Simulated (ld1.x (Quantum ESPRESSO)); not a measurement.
# An ultrasoft potential for arsenic, from input to tests

Do these settings give a usable potential? It is generated, then checked for transferability, scattering, ghosts and hardness.

Method: ld1.x (Quantum ESPRESSO) 7.5, BLYP, scalar-relativistic.

2 further runs of the same task are left out: 1 that didn't finish, 1 set aside as unsound or not needed.

## (1) The design

Typed settings, in words:

* element: arsenic (As, Z = 33)
* type: ultrasoft
* frozen core: [Ar] 3d10
* valence charge: 5
* reference configuration: 4s1.5 4p3.5
* partial waves: 4s (bound): rcut 1.15, rcutus 1.55 bohr; 4s channel at -1 Ry: rcut 1.15, rcutus 1.55 bohr; 4p (bound): rcut 1.60, rcutus 2.20 bohr; 4p channel at 2.5 Ry: rcut 1.60, rcutus 2.20 bohr
* local potential: all-electron potential smoothed inside 1.30 bohr (lloc = -1)
* core correction: Bessel-smoothed model core inside 1.30 bohr
* augmentation charge: PSQ, inside the norm-conserving radii

The nodes and maxima of the atom's own shells, from an earlier all-electron run, set the scale for the radii.

All-electron outer shells of the reference configuration (BLYP, scalar-relativistic, ld1.x):

```tsv
shell	level (eV)	outermost node (bohr)	outermost maximum (bohr)
3p	-134.28	0.22	0.52
3d	-41.34	–	0.47
4s	-14.86	0.73	1.59
4p	-5.38	0.78	1.95
```

## (2) Generating the potential

As.in

```
 &input
   title='As', zed=33., rel=1, dft='BLYP', iswitch=3,
   config='[Ar] 3d10 4s1.5 4p3.5',
   nld=2, rlderiv=2.40, eminld=-3.0, emaxld=5.0, deld=0.02
 /
 &inputp
   pseudotype=3, tm=.true., lloc=-1, rcloc=1.30,
   nlcc=.true., new_core_ps=.true., rcore=1.30,
   which_augfun='PSQ', rmatch_augfun_nc=.true.,
   file_pseudopw='As.UPF', file_wfcaegen='ae.wfc', file_wfcncgen='nc.wfc', file_beta='beta', file_chi='chi', file_wfcusgen='us.wfc'
 /
4
4S  1  0   1.50   0.00  1.15  1.55  0.0
4S  1  0   0.00  -1.00  1.15  1.55  0.0
4P  2  1   3.50   0.00  1.60  2.20  0.0
4P  2  1   0.00   2.50  1.60  2.20  0.0
 &test
   configts(1)='4s1.5 4p3.5'
 /
```

Command:

```
$ ld1.x < As.in > As.out
```

What the program wrote to As.out (without the banner and most projector matrices):

```text
     Program LD1 v.7.5
     --------------------------- All-electron run ----------------------------

     As
     scalar relativistic calculation

     atomic number is 33.00
     dft =BLYP   lsd =0 sic =0 latt =0  beta=0.20 tr2=1.0E-14
     Exchange-correlation= BLYP
                           (   1   3   1   3   0   0   0)
     mesh =1209 r(mesh) =  99.83237 a.u. xmin = -7.00 dx = 0.01250
     1 Ry =  13.60569312 eV, c = 137.03599908

     n l     nl                  e(Ry)          e(Ha)          e(eV)
     1 0     1S 1( 2.00)      -861.6465      -430.8233    -11723.2985
     2 0     2S 1( 2.00)      -109.3524       -54.6762     -1487.8151
     2 1     2P 1( 6.00)       -95.9130       -47.9565     -1304.9625
     3 0     3S 1( 2.00)       -14.0234        -7.0117      -190.7984
     3 1     3P 1( 6.00)        -9.8691        -4.9346      -134.2761
     3 2     3D 1(10.00)        -3.0388        -1.5194       -41.3450
     4 0     4S 1( 1.50)        -1.0925        -0.5463       -14.8642
     4 1     4P 1( 3.50)        -0.3957        -0.1979        -5.3844

     final scf error:  8.4E-15 reached in  30 iterations

     Etot =   -4522.100662 Ry,   -2261.050331 Ha,  -61526.313872 eV

     Ekin =    4609.391355 Ry,    2304.695678 Ha,   62713.964261 eV
     Encl =  -10897.307169 Ry,   -5448.653584 Ha, -148265.417205 eV
     Eh   =    1933.797987 Ry,     966.898993 Ha,   26310.661970 eV
     Exc  =    -167.982835 Ry,     -83.991417 Ha,   -2285.522898 eV

     normalization and overlap integrals

     s(1S/1S) =  1.000000  <r> =   0.0455  <r2> =    0.0028  r(max) =   0.0296
     s(2S/2S) =  1.000000  <r> =   0.2028  <r2> =    0.0485  r(max) =   0.1701
     s(2P/2P) =  1.000000  <r> =   0.1772  <r2> =    0.0385  r(max) =   0.1358
     s(3S/3S) =  1.000000  <r> =   0.5984  <r2> =    0.4128  r(max) =   0.5239
     s(3P/3P) =  1.000000  <r> =   0.6173  <r2> =    0.4479  r(max) =   0.5239
     s(3D/3D) =  1.000000  <r> =   0.6781  <r2> =    0.5817  r(max) =   0.4740
     s(4S/4S) =  1.000000  <r> =   1.9199  <r2> =    4.2511  r(max) =   1.5936
     s(4P/4P) =  1.000000  <r> =   2.5260  <r2> =    7.5919  r(max) =   1.9464

     ------------------------ End of All-electron run ------------------------

     --------------------- Generating US pseudopotential ---------------------

      Generating local potential from pseudized AE potential:
      Matching radius rcloc =   1.3000

      Local pseudo, rcloc= 1.289 Estimated cut-off energy=    14.79 Ry

      Computing core charge for nlcc:

       r > 1.30 : true rho core
      Core charge pseudized with two Bessel functions
      Integrated core pseudo-charge :   8.89
      Wfc-us  4S rcutus= 1.535  Estimated cut-off energy=    18.55 Ry
      Wfc-us  4S rcutus= 1.535  Estimated cut-off energy=    18.67 Ry
      Wfc-us  4P rcutus= 2.178  Estimated cut-off energy=    16.05 Ry
      Wfc-us  4P rcutus= 2.178  Estimated cut-off energy=    27.74 Ry

     Q pseudized with Bessel functions
     Expected ecutrho=     145.7684 due to l1=  0   l2=  1

     ------------------- End of pseudopotential generation -------------------

     [... the all-electron block is printed once more ...]


     Computing logarithmic derivative in   2.39232
     Computing logarithmic derivative in   2.39232
     Computing the partial wave expansion
     R is outside the sphere for l=    0 j= 0.00
     R is outside the sphere for l=    0 j= 0.00
     R is outside the sphere for l=    1 j= 0.00
     R is outside the sphere for l=    1 j= 0.00

     ---------------------- Testing the pseudopotential ----------------------

     As
     scalar relativistic calculation

     atomic number is 33.00   valence charge is  5.00
     dft =BLYP   lsd =0 sic =0 latt =0  beta=0.20 tr2=1.0E-14
     mesh =1209 r(mesh) =  99.83237 xmin = -7.00 dx = 0.01250

     n l     nl             e AE (Ry)        e PS (Ry)    De AE-PS (Ry)
     1 0     4S   1( 1.50)       -1.09250       -1.09251        0.00001
     2 1     4P   1( 3.50)       -0.39575       -0.39575        0.00000

     eps = 2.0E-15  iter =  4

     Etot =   -4522.100662 Ry,   -2261.050331 Ha,  -61526.313872 eV
     Etotps =   -28.269401 Ry,     -14.134701 Ha,    -384.624799 eV

     Ekin =       4.809758 Ry,       2.404879 Ha,      65.440092 eV
     Encl =     -26.304496 Ry,     -13.152248 Ha,    -357.890901 eV
     Ehrt =       9.702140 Ry,       4.851070 Ha,     132.004340 eV
     Ecxc =     -19.661744 Ry,      -9.830872 Ha,    -267.511655 eV
     (Ecc =     -16.101480 Ry,      -8.050740 Ha,    -219.071789 eV)
     Epseu=       3.184941 Ry,       1.592470 Ha,      43.333325 eV

     ---------------------- End of pseudopotential test ----------------------
```

Run time: 1.6 s. Hardware: 1 thread, shared host. (Generation and the later configuration tests together.)

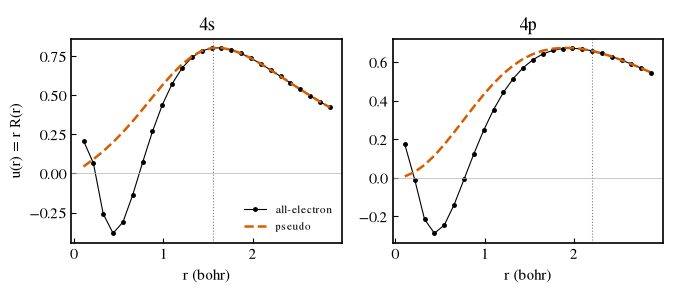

Bound waves of the atom and their pseudo partners (4s, 4p), with the matching radii dotted. The curves join 26 sampled radii, too few to resolve the innermost nodes.

## (3) Transferability test

As.test.in

```
 &input
   title='As', zed=33., rel=1, dft='BLYP', iswitch=2,
   config='[Ar] 3d10 4s1.5 4p3.5'
 /
 &test
   file_pseudo='As.UPF', nconf=8,
   configts(1)='4s1.5 4p3.5',
   configts(2)='4s2 4p3',
   configts(3)='4s2 4p2',
   configts(4)='4s2 4p1',
   configts(5)='4s2 4p3.3',
   configts(6)='4s1 4p4',
   configts(7)='4s1 4p0',
   configts(8)='4s0 4p5'
 /
```

Command:

```
$ ld1.x < As.test.in > As.test.out
```

As.test.out, the pseudopotential blocks:

```text
     ---------------------- Testing the pseudopotential ----------------------

     As
     scalar relativistic calculation

     atomic number is 33.00   valence charge is  5.00
     dft =BLYP   lsd =0 sic =0 latt =0  beta=0.20 tr2=1.0E-14
     mesh =1209 r(mesh) =  99.83237 xmin = -7.00 dx = 0.01250

     n l     nl             e AE (Ry)        e PS (Ry)    De AE-PS (Ry)
     1 0     4S   1( 1.50)       -1.09250       -1.09251        0.00001
     2 1     4P   1( 3.50)       -0.39575       -0.39575        0.00000

     eps = 3.0E-16  iter =  5

     Etot =   -4522.100662 Ry,   -2261.050331 Ha,  -61526.313872 eV
     Etotps =   -28.269401 Ry,     -14.134701 Ha,    -384.624797 eV

     Ekin =       4.809758 Ry,       2.404879 Ha,      65.440093 eV
     Encl =     -26.304496 Ry,     -13.152248 Ha,    -357.890900 eV
     Ehrt =       9.702140 Ry,       4.851070 Ha,     132.004340 eV
     Ecxc =     -19.661744 Ry,      -9.830872 Ha,    -267.511655 eV
     (Ecc =     -16.101480 Ry,      -8.050740 Ha,    -219.071789 eV)
     Epseu=       3.184941 Ry,       1.592470 Ha,      43.333325 eV

     ---------------------- End of pseudopotential test ----------------------

     ---------------------- Testing the pseudopotential ----------------------

     As
     [...]
     n l     nl             e AE (Ry)        e PS (Ry)    De AE-PS (Ry)
     1 0     4S   1( 2.00)       -1.05936       -1.05744       -0.00191
     2 1     4P   1( 3.00)       -0.37232       -0.37220       -0.00013

     eps = 9.8E-15  iter =  7

     Etot =   -4522.446609 Ry,   -2261.223304 Ha,  -61531.020727 eV
     Etotps =   -28.614929 Ry,     -14.307465 Ha,    -389.325949 eV
     dEtot_ae =      -0.345947 Ry
     dEtot_ps =      -0.345528 Ry,   Delta E=      -0.000419 Ry

     [...]
     ---------------------- End of pseudopotential test ----------------------

     ---------------------- Testing the pseudopotential ----------------------

     As
     [...]
     n l     nl             e AE (Ry)        e PS (Ry)    De AE-PS (Ry)
     1 0     4S   1( 2.00)       -1.71152       -1.71045       -0.00107
     2 1     4P   1( 2.00)       -0.97320       -0.97345        0.00024

     eps = 7.2E-15  iter = 13

     Etot =   -4521.782821 Ry,   -2260.891411 Ha,  -61521.989432 eV
     Etotps =   -27.951076 Ry,     -13.975538 Ha,    -380.293759 eV
     dEtot_ae =       0.317840 Ry
     dEtot_ps =       0.318325 Ry,   Delta E=      -0.000485 Ry

     [...]
     ---------------------- End of pseudopotential test ----------------------

     ---------------------- Testing the pseudopotential ----------------------

     As
     [...]
     n l     nl             e AE (Ry)        e PS (Ry)    De AE-PS (Ry)
     1 0     4S   1( 2.00)       -2.45780       -2.45989        0.00209
     2 1     4P   1( 1.00)       -1.66491       -1.66720        0.00230

     eps = 9.0E-15  iter = 11

     Etot =   -4520.470436 Ry,   -2260.235218 Ha,  -61504.133525 eV
     Etotps =   -26.637411 Ry,     -13.318706 Ha,    -362.420442 eV
     dEtot_ae =       1.630225 Ry
     dEtot_ps =       1.631990 Ry,   Delta E=      -0.001765 Ry

     [...]
     ---------------------- End of pseudopotential test ----------------------

     ---------------------- Testing the pseudopotential ----------------------

     As
     [...]
     n l     nl             e AE (Ry)        e PS (Ry)    De AE-PS (Ry)
     1 0     4S   1( 2.00)       -0.88876       -0.88686       -0.00191
     2 1     4P   1( 3.30)       -0.21557       -0.21549       -0.00008

     eps = 8.0E-15  iter =  7

     Etot =   -4522.534452 Ry,   -2261.267226 Ha,  -61532.215898 eV
     Etotps =   -28.702757 Ry,     -14.351379 Ha,    -390.520909 eV
     dEtot_ae =      -0.433791 Ry
     dEtot_ps =      -0.433356 Ry,   Delta E=      -0.000435 Ry

     [...]
     ---------------------- End of pseudopotential test ----------------------

     ---------------------- Testing the pseudopotential ----------------------

     As
     [...]
     n l     nl             e AE (Ry)        e PS (Ry)    De AE-PS (Ry)
     1 0     4S   1( 1.00)       -1.12417       -1.12619        0.00202
     2 1     4P   1( 4.00)       -0.41824       -0.41844        0.00020

     eps = 9.0E-15  iter =  9

     Etot =   -4521.749991 Ry,   -2260.874996 Ha,  -61521.542760 eV
     Etotps =   -27.918252 Ry,     -13.959126 Ha,    -379.847171 eV
     dEtot_ae =       0.350670 Ry
     dEtot_ps =       0.351149 Ry,   Delta E=      -0.000479 Ry

     [...]
     ---------------------- End of pseudopotential test ----------------------
```

2 tests gave no usable energy difference (4s1 4p0; 4s0 4p5); the test run stopped with "negative rho".

The tests as a table, with energies relative to 4s1.5 4p3.5. The frozen-core shift comes from a second all-electron run, not shown, with the core orbitals held at their reference shape; it is that run's ΔE less the relaxed one.

| valence configuration | charge | ΔE all-electron (eV) | error AE − PS (meV) | frozen-core shift (meV) |
| --- | --- | --- | --- | --- |
| 4s2 4p3 | 0 | -4.707 | -5.7 | +1.5 |
| 4s2 4p2 | +1 | 4.324 | -6.6 | +1.7 |
| 4s2 4p1 | +2 | 22.180 | -24 | +24 |
| 4s2 4p3.3 | -0.3 | -5.902 | -5.9 | +2.1 |
| 4s1 4p4 | 0 | 4.771 | -6.5 | +1.9 |

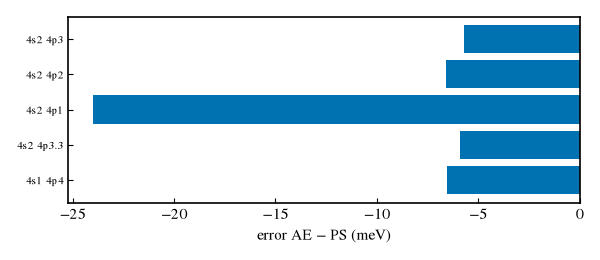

Error of the potential in each test configuration.

## (4) Does it scatter like the atom?

Taken from the files of the generation run. The phase is arctan(r·u′/u) with u = r·R, unwrapped, with energies in Ry. A pole is an energy at which the radial function vanishes at the test radius. The pseudo phase is shifted by a multiple of π to meet the all-electron one at the reference energy. Levels narrower than the energy grid can be missing from the poles. The last column is the largest difference on the grid between −1 and +1 Ry.

```tsv
channel	radius (bohr)	reference (Ry)	poles AE	poles PS	window around the reference with phases within 0.05 rad (Ry)	largest difference near zero (rad)
s	2.39	-1.09	-0.01	-0.00	-1.9 to 3.5	0.001
p	2.39	-0.40	1.28	1.28	below 4.7	0.000
```

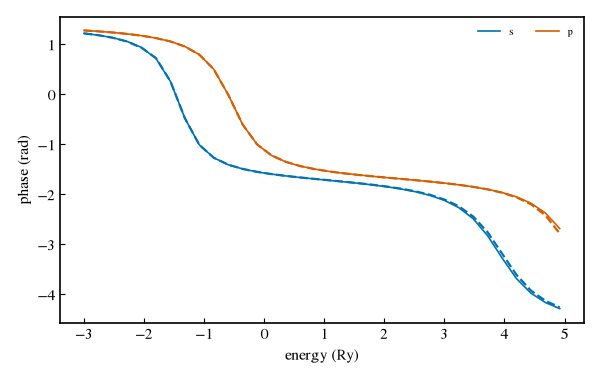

All-electron (solid) and pseudo (dashed) phases against energy.

## (5) Plane-wave convergence, by spherical Bessel functions

This step uses the generator's waves and projectors in a separate script. Basis: spherical Bessel functions vanishing at 20 bohr, q² up to the cutoff; potential fixed at the reference.

All-electron valence levels (Ry): 4s -1.0925, 4p -0.3957. The lowest levels of each channel (Ry) by cutoff; the last column sums, over occupied levels, occupation times the distance from the level at 400 Ry. A positive value at high cutoff is not a bound level.

```csv
cutoff (Ry),s #1,p #1,d #1,f #1,Σ f·Δε (mRy)
8,-1.0687,-0.3887,0.0528,0.1080,60.6
10,-1.0787,-0.3931,0.0524,0.1080,30.2
12,-1.0859,-0.3948,0.0519,0.1080,13.3
15,-1.0899,-0.3956,0.0514,0.1080,4.6
18,-1.0920,-0.3957,0.0508,0.1080,1.0
21,-1.0922,-0.3957,0.0505,0.1080,0.7
25,-1.0922,-0.3957,0.0502,0.1080,0.6
30,-1.0923,-0.3957,0.0498,0.1080,0.5
400,-1.0925,-0.3958,0.0494,0.1080,0.0
```

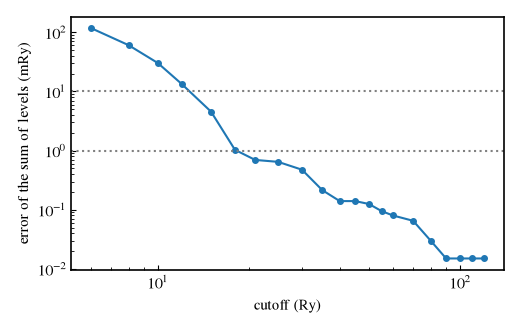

Occupation-weighted error of the valence levels against the cutoff; the dotted lines mark 10 and 1 mRy.

The sum stays within 10 mRy from 15 Ry and within 1 mRy from 21 Ry. The sum leaves out empty levels, which can need more. Ghost test: no level below the all-electron spectrum of its channel (s, p, d, f tested).

## (6) Outcome

| quantity | value |
| --- | --- |
| cutoffs for 10 and 1 mRy, occupied levels | 15 Ry and 21 Ry |
| bound ghosts | none found |
| largest test error (AE − PS) | -24 meV, for 4s2 4p1 (2 tests unsolved) |
| largest phase difference near zero energy, channels read | 0.001 rad |
| lowest eigenvalue of the overlap (Bessel basis) | 0.435 (s) |
| density cutoff estimated by the generator | 146 Ry |

**Reading.** By total energies transferability is good where solved: the largest error is 24 meV on 22.2 eV, for 4s2 4p1. Freezing the core accounts for most of it. The test run broke off, so later configurations gave nothing; the verdict rests on few tests. It counts as soft on the atom at that tolerance, with 15 Ry needed at the looser tolerance. The slowest occupied level is 4s: taken alone it needs 18 Ry to come within 1 mRy, against 12 Ry for 4p. No bound ghost shows below the valence levels. Near zero energy the phases of the channels with partial waves agree within 0.001 rad.
